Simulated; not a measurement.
# Si₃NH₇O: nudged elastic band (part 2 of 2)

The same run, continued: Si₃NH₇O, SMILES N[SiH]1[SiH2]O[SiH2]1; RKS B3LYP-D4/6-31G*. It belongs to a series of runs on one base structure; here: band between the two ends.

Geometry of the input (Å):
```
N  -2.1583  0.6425  0.4049
Si -0.6476  -0.1799  0.6520
Si 1.5342  0.7492  0.4266
O  1.8452  -0.3661  -0.8156
Si 0.4406  -1.2440  -1.1631
H  -2.6638  0.9905  1.2112
H  -2.2677  1.2687  -0.3839
H  -0.8243  -1.0057  1.8802
H  1.6483  2.1504  -0.0754
H  2.5300  0.5843  1.5244
H  0.7070  -2.7082  -1.0952
H  -0.0667  -0.9368  -2.5320
```

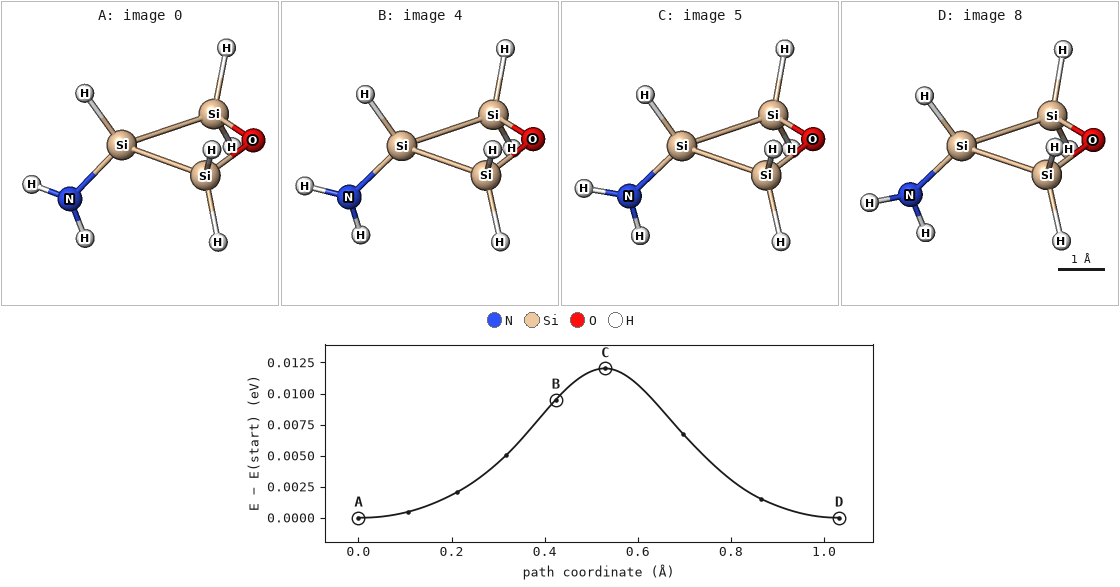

**Figure 1.** Images of the last band (counted from 0; ball-and-stick, seen at a tilt) above the energy along the path; the line is a cubic interpolation that uses the forces. The highest image is number 5, 0.012 eV above the start and 0.012 eV above the end (the climbing image); start and end have the same energy. The path is 1.03 Å long. The band converged in 15 iterations.

```
Total energy: -27286.44494975 eV, -1002.7583564866 hartree
Atom 0 at    -2.087116     0.785078     0.476288 Å, force     0.005461     0.001476    -0.005975 eV/Å
Atom 1 at    -0.638228    -0.138494     0.634589 Å, force    -0.004451     0.006856     0.003652 eV/Å
Atom 2 at     1.555280     0.749440     0.401211 Å, force    -0.003355    -0.003182    -0.001983 eV/Å
Atom 3 at     1.862354    -0.412344    -0.794493 Å, force     0.001383     0.001922     0.002475 eV/Å
Atom 4 at     0.443217    -1.264610    -1.158709 Å, force    -0.001284    -0.002247     0.000249 eV/Å
Atom 5 at    -2.855354     0.704734     1.126302 Å, force     0.000587    -0.002197     0.002477 eV/Å
Atom 6 at    -2.258770     1.453292    -0.261150 Å, force    -0.000226    -0.001944     0.001588 eV/Å
Atom 7 at    -0.829581    -0.974890     1.853761 Å, force     0.000558    -0.002916    -0.001813 eV/Å
Atom 8 at     1.687409     2.132635    -0.143553 Å, force     0.001973     0.000728     0.000055 eV/Å
Atom 9 at     2.534121     0.611198     1.517312 Å, force    -0.000255     0.001047    -0.000603 eV/Å
Atom 10 at     0.687225    -2.732905    -1.072501 Å, force     0.000204    -0.000110     0.000015 eV/Å
Atom 11 at    -0.023658    -0.968233    -2.544959 Å, force    -0.000594     0.000567    -0.000137 eV/Å
Dipole moment:    -0.636059     0.215117     0.176194 e Å
this run last wrote the band of iteration 15 to [file]
```

## The last band as extended XYZ (Å, eV, eV/Å)
```
12
Properties=species:S:1:pos:R:3:forces:R:3 image=0 energy=-27286.45669
N    -2.1583    0.6425    0.4049    0.0017   0.0000  -0.0073
Si   -0.6476   -0.1799    0.6520   -0.0008  -0.0028   0.0068
Si    1.5342    0.7492    0.4266   -0.0021   0.0023  -0.0001
O     1.8452   -0.3661   -0.8156   -0.0008   0.0017   0.0047
Si    0.4406   -1.2440   -1.1631   -0.0035  -0.0023  -0.0057
H    -2.6638    0.9905    1.2112    0.0005  -0.0001   0.0023
H    -2.2677    1.2687   -0.3839   -0.0005   0.0019   0.0003
H    -0.8243   -1.0057    1.8802    0.0038  -0.0002  -0.0014
H     1.6483    2.1504   -0.0754    0.0017   0.0010   0.0004
H     2.5300    0.5843    1.5244    0.0005   0.0000   0.0000
H     0.7070   -2.7082   -1.0952   -0.0008   0.0007   0.0001
H    -0.0667   -0.9368   -2.5320    0.0003  -0.0022   0.0000
12
Properties=species:S:1:pos:R:3:forces:R:3 image=1 energy=-27286.45622
N    -2.1582    0.6559    0.4072    0.0040  -0.0104   0.0071
Si   -0.6498   -0.1731    0.6397    0.0004  -0.0053  -0.0018
Si    1.5345    0.7505    0.4199   -0.0067   0.0043   0.0113
O     1.8518   -0.3811   -0.8041    0.0034  -0.0071  -0.0104
Si    0.4448   -1.2509   -1.1651   -0.0023   0.0084   0.0034
H    -2.6895    0.9400    1.2215    0.0005   0.0091  -0.0062
H    -2.2618    1.3264   -0.3446   -0.0037   0.0000  -0.0031
H    -0.8277   -1.0063    1.8627    0.0015   0.0016   0.0026
H     1.6504    2.1453   -0.0991    0.0014   0.0029   0.0002
H     2.5233    0.6011    1.5259    0.0024  -0.0006   0.0011
H     0.7026   -2.7161   -1.0885    0.0003  -0.0033  -0.0001
H    -0.0435   -0.9469   -2.5413   -0.0013   0.0005  -0.0039
12
Properties=species:S:1:pos:R:3:forces:R:3 image=2 energy=-27286.45463
N    -2.1555    0.6705    0.4097    0.0079  -0.0134   0.0029
Si   -0.6508   -0.1658    0.6301   -0.0024  -0.0024  -0.0032
Si    1.5369    0.7514    0.4131   -0.0087   0.0202   0.0276
O     1.8573   -0.3939   -0.7949    0.0044  -0.0204  -0.0269
Si    0.4475   -1.2565   -1.1660    0.0033   0.0056   0.0023
H    -2.7231    0.8830    1.2207    0.0019   0.0178   0.0009
H    -2.2554    1.3815   -0.3039   -0.0043  -0.0065  -0.0061
H    -0.8313   -1.0019    1.8511    0.0029   0.0001  -0.0003
H     1.6581    2.1408   -0.1198   -0.0025  -0.0010   0.0018
H     2.5195    0.6134    1.5260    0.0004  -0.0019   0.0010
H     0.6990   -2.7229   -1.0838   -0.0011   0.0002   0.0003
H    -0.0253   -0.9547   -2.5482   -0.0018   0.0018  -0.0004
12
Properties=species:S:1:pos:R:3:forces:R:3 image=3 energy=-27286.45164
N    -2.1420    0.6958    0.4156    0.0053  -0.0281  -0.0050
Si   -0.6480   -0.1558    0.6271   -0.0085   0.0016  -0.0049
Si    1.5438    0.7508    0.4074   -0.0081   0.0154   0.0234
O     1.8615   -0.4038   -0.7920   -0.0087  -0.0196  -0.0213
Si    0.4473   -1.2614   -1.1630    0.0120   0.0101  -0.0004
H    -2.7690    0.8209    1.1992    0.0088   0.0274   0.0122
H    -2.2505    1.4273   -0.2744   -0.0013  -0.0046  -0.0057
H    -0.8336   -0.9909    1.8479    0.0019  -0.0013  -0.0007
H     1.6717    2.1367   -0.1328   -0.0025  -0.0015   0.0013
H     2.5229    0.6149    1.5238   -0.0009  -0.0002   0.0011
H     0.6944   -2.7286   -1.0776   -0.0007   0.0015  -0.0007
H    -0.0216   -0.9611   -2.5472    0.0026  -0.0008   0.0006
12
Properties=species:S:1:pos:R:3:forces:R:3 image=4 energy=-27286.44718
N    -2.1152    0.7414    0.4368    0.0159  -0.0428  -0.0095
Si   -0.6433   -0.1437    0.6302   -0.0170   0.0107  -0.0052
Si    1.5531    0.7457    0.4032   -0.0034   0.0049   0.0079
O     1.8617   -0.4162   -0.7919   -0.0046  -0.0038  -0.0054
Si    0.4417   -1.2659   -1.1589    0.0074  -0.0012   0.0000
H    -2.8153    0.7691    1.1645    0.0092   0.0311   0.0092
H    -2.2483    1.4570   -0.2638   -0.0074   0.0023   0.0042
H    -0.8348   -0.9753    1.8526   -0.0007  -0.0043  -0.0031
H     1.6886    2.1285   -0.1421   -0.0001   0.0011   0.0003
H     2.5317    0.6071    1.5196   -0.0010   0.0007   0.0014
H     0.6816   -2.7346   -1.0714    0.0006  -0.0004   0.0000
H    -0.0247   -0.9681   -2.5448    0.0009   0.0016   0.0003
12
Properties=species:S:1:pos:R:3:forces:R:3 image=5 energy=-27286.44466
N    -2.0871    0.7851    0.4763    0.0055   0.0015  -0.0060
Si   -0.6382   -0.1385    0.6346   -0.0045   0.0069   0.0037
Si    1.5553    0.7494    0.4012   -0.0034  -0.0032  -0.0020
O     1.8624   -0.4123   -0.7945    0.0014   0.0019   0.0025
Si    0.4432   -1.2646   -1.1587   -0.0013  -0.0022   0.0002
H    -2.8554    0.7047    1.1263    0.0006  -0.0022   0.0025
H    -2.2588    1.4533   -0.2611   -0.0002  -0.0019   0.0016
H    -0.8296   -0.9749    1.8538    0.0006  -0.0029  -0.0018
H     1.6874    2.1326   -0.1436    0.0020   0.0007   0.0001
H     2.5341    0.6112    1.5173   -0.0003   0.0010  -0.0006
H     0.6872   -2.7329   -1.0725    0.0002  -0.0001   0.0000
H    -0.0237   -0.9682   -2.5450   -0.0006   0.0006  -0.0001
12
Properties=species:S:1:pos:R:3:forces:R:3 image=6 energy=-27286.44994
N    -2.0493    0.8570    0.5392   -0.0189   0.0306   0.0200
Si   -0.6337   -0.1304    0.6453    0.0283   0.0065   0.0008
Si    1.5561    0.7496    0.3973   -0.0011  -0.0163  -0.0039
O     1.8586   -0.4121   -0.7994   -0.0103   0.0133   0.0067
Si    0.4355   -1.2625   -1.1568    0.0016  -0.0081   0.0034
H    -2.8905    0.6130    1.0434   -0.0170  -0.0317  -0.0095
H    -2.2406    1.4596   -0.2495    0.0159   0.0066  -0.0126
H    -0.8247   -0.9739    1.8595    0.0007  -0.0031  -0.0019
H     1.6857    2.1336   -0.1444    0.0033   0.0003  -0.0024
H     2.5325    0.6079    1.5145    0.0041   0.0030  -0.0028
H     0.6812   -2.7307   -1.0724   -0.0032  -0.0017  -0.0010
H    -0.0339   -0.9661   -2.5426   -0.0035   0.0006   0.0033
12
Properties=species:S:1:pos:R:3:forces:R:3 image=7 energy=-27286.45517
N    -2.0358    0.8849    0.5772   -0.0068  -0.0077   0.0169
Si   -0.6300   -0.1293    0.6599    0.0056   0.0051   0.0006
Si    1.5540    0.7525    0.3918   -0.0015  -0.0061  -0.0054
O     1.8476   -0.4019   -0.8123    0.0036   0.0069   0.0043
Si    0.4255   -1.2637   -1.1494   -0.0055  -0.0036   0.0000
H    -2.9143    0.5373    0.9416   -0.0025   0.0007  -0.0168
H    -2.1858    1.5057   -0.2083    0.0094   0.0030   0.0001
H    -0.8192   -0.9810    1.8685    0.0008  -0.0008  -0.0001
H     1.6759    2.1393   -0.1443   -0.0009  -0.0004  -0.0001
H     2.5363    0.6079    1.5029    0.0007   0.0018  -0.0021
H     0.6808   -2.7303   -1.0612   -0.0001   0.0015   0.0003
H    -0.0581   -0.9765   -2.5323   -0.0028  -0.0004   0.0024
12
Properties=species:S:1:pos:R:3:forces:R:3 image=8 energy=-27286.45669
N    -2.0230    0.8900    0.5963   -0.0099  -0.0054   0.0000
Si   -0.6290   -0.1445    0.6777   -0.0018   0.0006  -0.0034
Si    1.5435    0.7545    0.3882    0.0046  -0.0009   0.0007
O     1.8348   -0.3854   -0.8287   -0.0002   0.0012  -0.0002
Si    0.4193   -1.2692   -1.1418    0.0000   0.0008   0.0001
H    -2.9291    0.5078    0.8423    0.0116   0.0076  -0.0049
H    -2.1100    1.5592   -0.1595   -0.0012  -0.0034   0.0049
H    -0.8215   -1.0028    1.8809    0.0008   0.0013   0.0005
H     1.6403    2.1472   -0.1376   -0.0028  -0.0007   0.0000
H     2.5400    0.6146    1.4867   -0.0002  -0.0004   0.0008
H     0.6975   -2.7315   -1.0509    0.0003  -0.0010   0.0007
H    -0.0859   -0.9949   -2.5195   -0.0012   0.0004   0.0006
```

## Summary

| quantity | value |
| --- | --- |
| outcome | converged |
| highest image above the start | 0.012 eV |
| highest image above the end | 0.012 eV |
| hardware | 2 threads of Arm Neoverse N1, 16 GiB of memory available, shared host |
| wall time | 11 min (CPU time 21 min) |
| peak memory | 0.26 GiB |

Whether the highest image is a saddle point, and of what order, was not checked.
